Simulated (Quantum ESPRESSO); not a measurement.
# Run report: GeH$_{5}$CF, fields calculation

The run: fields calculation of GeH$_{5}$CF (8 atoms in the cell). Method and program: Kohn-Sham DFT of a periodic cell, PBEsol, GBRV 1.5 PBE, no spin polarisation (Quantum ESPRESSO 7.5).

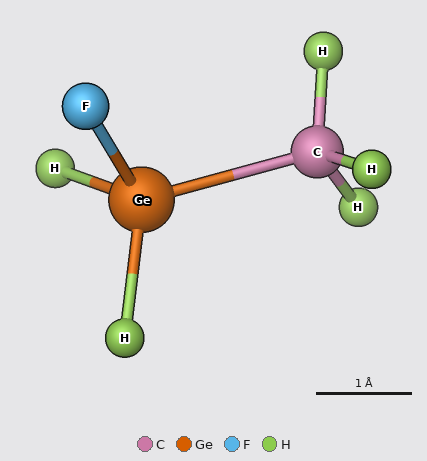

**Figure 1.** The structure (ball-and-stick view of the molecule without its box, seen at a tilt). Bond lengths as drawn: C–Ge 1.94 Å, C–H 1.09 Å, F–Ge 1.75 Å and Ge–H 1.54 Å.

Key numbers:

```tsv
quantity	value
outcome	converged
electrons treated	30
free energy	−3793.4764 eV
gap on the k-point mesh	6.82 eV
dipole moment	2.48 Debye
largest force (length of the vector)	0.466 eV/Å
hardware	1 thread of Intel Xeon @ 2.50GHz (Skylake/Cascade Lake), 189 GiB of memory available, shared host
wall time	7.2 min
peak memory	2.5 GiB
```

Remarks:

Further notes kept with the run: potentials made for another functional. Notes on the run: negative rho. Points of doubt noted for this run: potentials made for another functional.

The input:
```
&CONTROL
  calculation = 'scf'
  prefix = 'pwscf'
  outdir = './tmp'
  pseudo_dir = './pseudo'
  tprnfor = .true.
  disk_io = 'low'
/
&SYSTEM
  ibrav = 0
  celldm(1) = 8
  nat = 8
  ntyp = 4
  ecutwfc = 45
  ecutrho = 360
  nbnd = 22
  input_dft = 'pbesol'
  occupations = 'fixed'
  assume_isolated = 'mt'
/
&ELECTRONS
  conv_thr = 1.6d-09
  electron_maxstep = 120
  mixing_beta = 0.5
/
ATOMIC_SPECIES
C     12.0110 c_pbe_v1.2.uspp.F.UPF
Ge    72.6300 ge_pbe_v1.4.uspp.F.UPF
F     18.9984 f_pbe_v1.4.uspp.F.UPF
H      1.0080 h_pbe_v1.4.uspp.F.UPF
CELL_PARAMETERS alat
  2.8345891869387   0.0000000000000   0.0000000000000
  0.0000000000000   3.0708049525169   0.0000000000000
  0.0000000000000   0.0000000000000   2.8345891869387
ATOMIC_POSITIONS crystal
C      0.4413166700    0.5737038500    0.4593625000
Ge     0.5301916700    0.4565038500    0.5043208300
F      0.6109166700    0.4973192300    0.6172208300
H      0.3887083300    0.5534730800    0.3884458300
H      0.4955500000    0.6372730800    0.4354541700
H      0.3882333300    0.5982500000    0.5281375000
H      0.6139333300    0.4215576900    0.4150291700
H      0.4604916700    0.3659576900    0.5483375000
K_POINTS gamma
```

File pp_density.in:
```
&INPUTPP
  prefix = 'pwscf'
  outdir = './tmp'
  filplot = 'density.dat'
  plot_num = 0
/
&PLOT
  nfile = 1
  filepp(1) = 'density.dat'
  iflag = 3
  output_format = 6
  fileout = 'density.cube'
/
```

File pp_potential.in:
```
&INPUTPP
  prefix = 'pwscf'
  outdir = './tmp'
  filplot = 'potential.dat'
  plot_num = 11
/
&PLOT
  nfile = 1
  filepp(1) = 'potential.dat'
  iflag = 3
  output_format = 6
  fileout = 'potential.cube'
/
```

File pp_potential_ks.in:
```
&INPUTPP
  prefix = 'pwscf'
  outdir = './tmp'
  filplot = 'potential_ks.dat'
  plot_num = 1
/
&PLOT
  nfile = 1
  filepp(1) = 'potential_ks.dat'
  iflag = 3
  output_format = 6
  fileout = 'potential_ks.cube'
/
```

Run as:
```bash
OMP_NUM_THREADS=1 pw.x -in pw.in > pw.out
OMP_NUM_THREADS=1 pp.x -in pp_density.in > pp_density.out
OMP_NUM_THREADS=1 pp.x -in pp_potential.in > pp_potential.out
OMP_NUM_THREADS=1 pp.x -in pp_potential_ks.in > pp_potential_ks.out
```

Output:
```
This program is part of the open-source Quantum ESPRESSO suite
     for quantum simulation of materials; please cite
         "P. Giannozzi et al., J. Phys.:Condens. Matter 21 395502 (2009);
         "P. Giannozzi et al., J. Phys.:Condens. Matter 29 465901 (2017);
         "P. Giannozzi et al., J. Chem. Phys. 152 154105 (2020);
          URL
     in publications or presentations arising from this work. More details at

     IMPORTANT: XC functional enforced from input :
     Exchange-correlation= PBESOL
                           (   1   4  10   8   0   0   0)
     Any further DFT definition will be discarded
     Please, verify this is what you really want

     gamma-point specific algorithms are used

     G-vector sticks info
     --------------------
     sticks:   dense  smooth     PW     G-vecs:    dense   smooth      PW
     Sum       15957    7993   2001              1456893   515441   64417

     Using Slab Decomposition

     bravais-lattice index     =            0
     lattice parameter (alat)  =       8.0000  a.u.
     unit-cell volume          =   12632.8822 (a.u.)^3
     number of atoms/cell      =            8
     number of atomic types    =            4
     number of electrons       =        30.00
     number of Kohn-Sham states=           22
     kinetic-energy cutoff     =      45.0000  Ry
     charge density cutoff     =     360.0000  Ry
     scf convergence threshold =      1.6E-09
     mixing beta               =       0.5000
     number of iterations used =            8  plain     mixing
     Exchange-correlation= PBESOL
                           (   1   4  10   8   0   0   0)
     Assuming isolated system, Martyna-Tuckerman method

     celldm(1)=   8.000000  celldm(2)=   0.000000  celldm(3)=   0.000000
     celldm(4)=   0.000000  celldm(5)=   0.000000  celldm(6)=   0.000000

     crystal axes: (cart. coord. in units of alat)
               a(1) = (   2.834589   0.000000   0.000000 )
               a(2) = (   0.000000   3.070805   0.000000 )
               a(3) = (   0.000000   0.000000   2.834589 )

     reciprocal axes: (cart. coord. in units 2 pi/alat)
               b(1) = (  0.352785  0.000000  0.000000 )
               b(2) = (  0.000000  0.325648  0.000000 )
               b(3) = (  0.000000  0.000000  0.352785 )

     PseudoPot. # 1 for C  read from file:
     c_pbe_v1.2.uspp.F.UPF
     Pseudo is Ultrasoft + core correction, Zval =  4.0
     Generated by new atomic code, or converted to UPF format
     Using radial grid of  721 points,  4 beta functions with:
                l(1) =   0
                l(2) =   0
                l(3) =   1
                l(4) =   1
     Q(r) pseudized with  8 coefficients,  rinner =    1.100   1.100   1.100

     PseudoPot. # 2 for Ge read from file:
     ge_pbe_v1.4.uspp.F.UPF
     Pseudo is Ultrasoft + core correction, Zval = 14.0
     Generated by new atomic code, or converted to UPF format
     Using radial grid of  873 points,  6 beta functions with:
                l(1) =   0
                l(2) =   0
                l(3) =   1
                l(4) =   1
                l(5) =   2
                l(6) =   2
     Q(r) pseudized with  8 coefficients,  rinner =    1.400   1.400   1.400
                                                       1.400   1.400

     PseudoPot. # 3 for F  read from file:
     f_pbe_v1.4.uspp.F.UPF
     Pseudo is Ultrasoft, Zval =  7.0
     Generated by new atomic code, or converted to UPF format
     Using radial grid of  799 points,  4 beta functions with:
                l(1) =   0
                l(2) =   0
                l(3) =   1
                l(4) =   1
     Q(r) pseudized with  8 coefficients,  rinner =    0.950   0.950   0.950

     PseudoPot. # 4 for H  read from file:
     h_pbe_v1.4.uspp.F.UPF
     Pseudo is Ultrasoft, Zval =  1.0
     Generated by new atomic code, or converted to UPF format
     Using radial grid of  615 points,  2 beta functions with:
                l(1) =   0
                l(2) =   0
     Q(r) pseudized with  8 coefficients,  rinner =    0.700

     atomic species   valence    mass     pseudopotential
     C                 4.00    12.01100     C ( 1.00)
     Ge               14.00    72.63000     Ge( 1.00)
     F                 7.00    18.99840     F ( 1.00)
     H                 1.00     1.00800     H ( 1.00)

     No symmetry found

   Cartesian axes

     site n.     atom                  positions (alat units)
         1        C      tau(   1) = (   1.2509515   1.7617326   1.3021040  )
         2        Ge     tau(   2) = (   1.5028756   1.4018343   1.4295424  )
         3        F      tau(   3) = (   1.7316978   1.5271704   1.7495675  )
         4        H      tau(   4) = (   1.1018284   1.6996079   1.1010843  )
         5        H      tau(   5) = (   1.4046807   1.9569413   1.2343337  )
         6        H      tau(   6) = (   1.1004820   1.8371091   1.4970528  )
         7        H      tau(   7) = (   1.7402488   1.2945214   1.1764372  )
         8        H      tau(   8) = (   1.3053047   1.1237847   1.5543115  )

     number of k points=     1
                       cart. coord. in units 2pi/alat
        k(    1) = (   0.0000000   0.0000000   0.0000000), wk =   2.0000000

     Dense  grid:   728447 G-vectors     FFT dimensions: ( 144, 150, 144)

     Smooth grid:   257721 G-vectors     FFT dimensions: ( 100, 108, 100)

     Initial potential from superposition of free atoms

     starting charge      29.9990, renormalised to      30.0000

     negative rho (up, down):  7.153E-04 0.000E+00
     Starting wfcs are   22 randomized atomic wfcs

     Self-consistent Calculation

     iteration #  1     ecut=    45.00 Ry     beta= 0.50
     Davidson diagonalization with overlap
     ethr =  1.00E-02,  avg # of iterations =  5.0

     negative rho (up, down):  9.186E-04 0.000E+00

     total energy              =    -278.62295932 Ry
     estimated scf accuracy    <       0.82655852 Ry

     iteration #  2     ecut=    45.00 Ry     beta= 0.50
     Davidson diagonalization with overlap
     ethr =  2.76E-03,  avg # of iterations =  5.0

     negative rho (up, down):  1.063E-03 0.000E+00

     total energy              =    -278.80314349 Ry
     estimated scf accuracy    <       0.12559050 Ry

     iteration #  3     ecut=    45.00 Ry     beta= 0.50
     Davidson diagonalization with overlap
     ethr =  4.19E-04,  avg # of iterations = 12.0

     negative rho (up, down):  1.303E-03 0.000E+00

     total energy              =    -278.81235916 Ry
     estimated scf accuracy    <       0.01789766 Ry

     iteration #  4     ecut=    45.00 Ry     beta= 0.50
     Davidson diagonalization with overlap
     ethr =  5.97E-05,  avg # of iterations = 14.0

     negative rho (up, down):  1.411E-03 0.000E+00

     total energy              =    -278.81500829 Ry
     estimated scf accuracy    <       0.00103307 Ry

     iteration #  5     ecut=    45.00 Ry     beta= 0.50
     Davidson diagonalization with overlap
     c_bands:  1 eigenvalues not converged
     ethr =  3.44E-06,  avg # of iterations = 20.0

     negative rho (up, down):  1.453E-03 0.000E+00

     total energy              =    -278.81529745 Ry
     estimated scf accuracy    <       0.00019619 Ry

     iteration #  6     ecut=    45.00 Ry     beta= 0.50
     Davidson diagonalization with overlap
     ethr =  6.54E-07,  avg # of iterations =  9.0

     negative rho (up, down):  1.495E-03 0.000E+00

     total energy              =    -278.81536489 Ry
     estimated scf accuracy    <       0.00002077 Ry

     iteration #  7     ecut=    45.00 Ry     beta= 0.50
     Davidson diagonalization with overlap
     ethr =  6.92E-08,  avg # of iterations =  2.0

     negative rho (up, down):  1.511E-03 0.000E+00

     total energy              =    -278.81536990 Ry
     estimated scf accuracy    <       0.00000142 Ry

     iteration #  8     ecut=    45.00 Ry     beta= 0.50
     Davidson diagonalization with overlap
     ethr =  4.74E-09,  avg # of iterations =  5.0

     negative rho (up, down):  1.516E-03 0.000E+00

     total energy              =    -278.81537098 Ry
     estimated scf accuracy    <       0.00000050 Ry

     iteration #  9     ecut=    45.00 Ry     beta= 0.50
     Davidson diagonalization with overlap
     ethr =  1.67E-09,  avg # of iterations =  3.0

     negative rho (up, down):  1.518E-03 0.000E+00

     total energy              =    -278.81537113 Ry
     estimated scf accuracy    <       0.00000003 Ry

     iteration # 10     ecut=    45.00 Ry     beta= 0.50
     Davidson diagonalization with overlap
     ethr =  9.81E-11,  avg # of iterations =  5.0

     negative rho (up, down):  1.519E-03 0.000E+00

     total energy              =    -278.81537115 Ry
     estimated scf accuracy    <          2.2E-09 Ry

     iteration # 11     ecut=    45.00 Ry     beta= 0.50
     Davidson diagonalization with overlap
     ethr =  7.50E-12,  avg # of iterations =  4.0

     negative rho (up, down):  1.520E-03 0.000E+00

     End of self-consistent calculation

          k = 0.0000 0.0000 0.0000 ( 32209 PWs)   bands (ev):

   -29.7184 -28.9742 -28.9658 -28.9032 -28.9024 -27.5035 -17.6454 -13.7096
   -10.4844 -10.4203  -9.6614  -9.3378  -9.3251  -7.7646  -7.6521  -0.8290
    -0.5802  -0.3057   0.3333   0.5068   0.6867   0.8808

     highest occupied, lowest unoccupied level (ev):    -7.6521   -0.8290

!    total energy              =    -278.81537116 Ry
     estimated scf accuracy    <          8.5E-11 Ry

     The total energy is the sum of the following terms:
     one-electron contribution =    -763.65871671 Ry
     hartree contribution      =     391.00046615 Ry
     xc contribution           =     -73.88523333 Ry
     ewald contribution        =     167.72811273 Ry

     convergence has been achieved in  11 iterations

     negative rho (up, down):  1.520E-03 0.000E+00

     Forces acting on atoms (cartesian axes, Ry/au):

     atom    1 type  1   force =     0.01038476   -0.01371490    0.00573017
     atom    2 type  2   force =    -0.00949725   -0.00140160   -0.01163069
     atom    3 type  3   force =     0.00621155    0.00319501    0.00860135
     atom    4 type  4   force =    -0.00967280   -0.00570850   -0.01379439
     atom    5 type  4   force =     0.01159363    0.01292125   -0.00457143
     atom    6 type  4   force =    -0.01012488    0.00439609    0.01419934
     atom    7 type  4   force =     0.00083857    0.00027534    0.00049253
     atom    8 type  4   force =     0.00026642    0.00003732    0.00097311

     Total force =     0.040536     Total SCF correction =     0.000008

=------------------------------------------------------------------------------=
   JOB DONE.
=------------------------------------------------------------------------------=
```

File pp_potential.out:
```
This program is part of the open-source Quantum ESPRESSO suite
     for quantum simulation of materials; please cite
         "P. Giannozzi et al., J. Phys.:Condens. Matter 21 395502 (2009);
         "P. Giannozzi et al., J. Phys.:Condens. Matter 29 465901 (2017);
         "P. Giannozzi et al., J. Chem. Phys. 152 154105 (2020);
          URL
     in publications or presentations arising from this work. More details at

     ./tmp/pwscf.save/

     IMPORTANT: XC functional enforced from input :
     Exchange-correlation= PBESOL
                           (   1   4  10   8   0   0   0)
     Any further DFT definition will be discarded
     Please, verify this is what you really want

     G-vector sticks info
     --------------------
     sticks:   dense  smooth     PW     G-vecs:    dense   smooth      PW
     Sum       15957    7993   2001              1456893   515441   64417

     Using Slab Decomposition

     negative rho (up, down):  1.520E-03 0.000E+00

     Calling punch_plot, plot_num =  11
     Writing data to file  potential.dat
     Reading data from file  potential.dat

     Writing data to be plotted to file potential.cube
     Plot Type: 3D                     Output format: Gaussian cube

=------------------------------------------------------------------------------=
   JOB DONE.
=------------------------------------------------------------------------------=
```

File pp_potential_ks.out:
```
This program is part of the open-source Quantum ESPRESSO suite
     for quantum simulation of materials; please cite
         "P. Giannozzi et al., J. Phys.:Condens. Matter 21 395502 (2009);
         "P. Giannozzi et al., J. Phys.:Condens. Matter 29 465901 (2017);
         "P. Giannozzi et al., J. Chem. Phys. 152 154105 (2020);
          URL
     in publications or presentations arising from this work. More details at

     ./tmp/pwscf.save/

     IMPORTANT: XC functional enforced from input :
     Exchange-correlation= PBESOL
                           (   1   4  10   8   0   0   0)
     Any further DFT definition will be discarded
     Please, verify this is what you really want

     G-vector sticks info
     --------------------
     sticks:   dense  smooth     PW     G-vecs:    dense   smooth      PW
     Sum       15957    7993   2001              1456893   515441   64417

     Using Slab Decomposition

     negative rho (up, down):  1.520E-03 0.000E+00

     Calling punch_plot, plot_num =   1
     Writing data to file  potential_ks.dat
     Reading data from file  potential_ks.dat

     Writing data to be plotted to file potential_ks.cube
     Plot Type: 3D                     Output format: Gaussian cube

=------------------------------------------------------------------------------=
   JOB DONE.
=------------------------------------------------------------------------------=
```

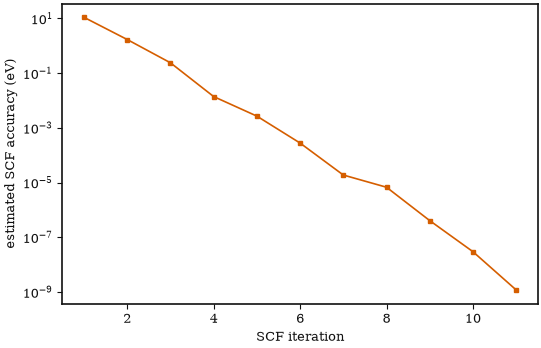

**Figure 2.** Convergence of the self-consistent field: estimated SCF accuracy against the iteration. The field takes 11 iterations in all.

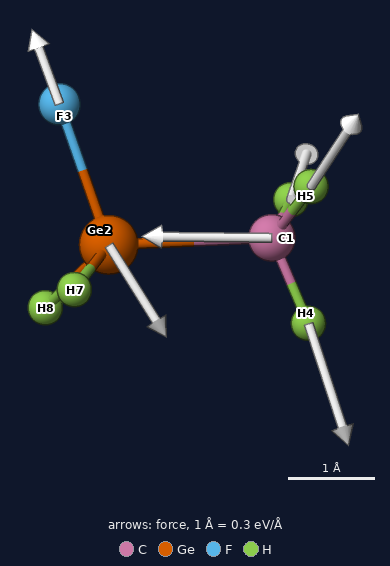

**Figure 3.** Forces on the atoms as white arrows (ball-and-stick view of the molecule without its box, seen on its broad side; atoms are numbered from 1 in the order of the input); the smallest are left out. The largest act on C1 (0.47 eV/Å); H4, H5, H6 (0.46 eV/Å); Ge2 (0.39 eV/Å); F3 (0.28 eV/Å). The geometry is not a stationary point of this energy.
